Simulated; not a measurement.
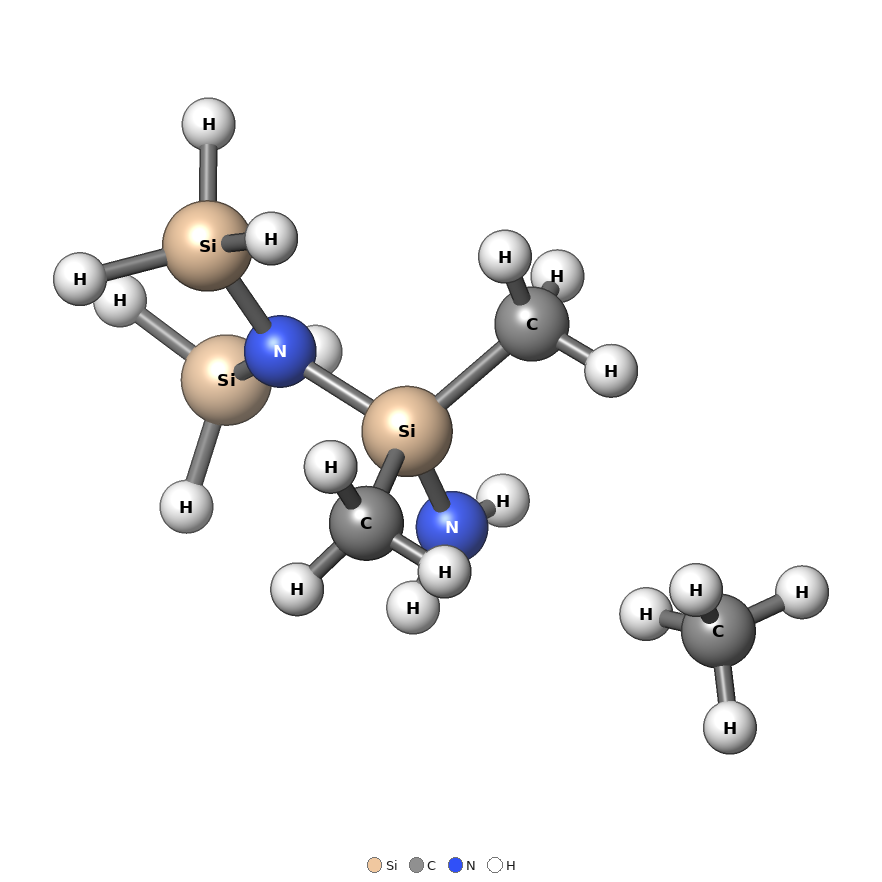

The computed structure is the end point of a PBE0-D4/def2-TZVP optimisation. No frequency run is at hand to confirm it as a minimum. Properties computed with RKS PBE-D4/STO-3G.

Predict the main results.

The species is C₃H₁₈N₂Si₃.
- dispersion correction: −71.1 kJ/mol

Run time: the PBE-D4/STO-3G run behind this (26 atoms in its input) took 1.1 s of wall time on 4 threads of AMD EPYC 7R13. The host was shared with other jobs. The program was a development build.
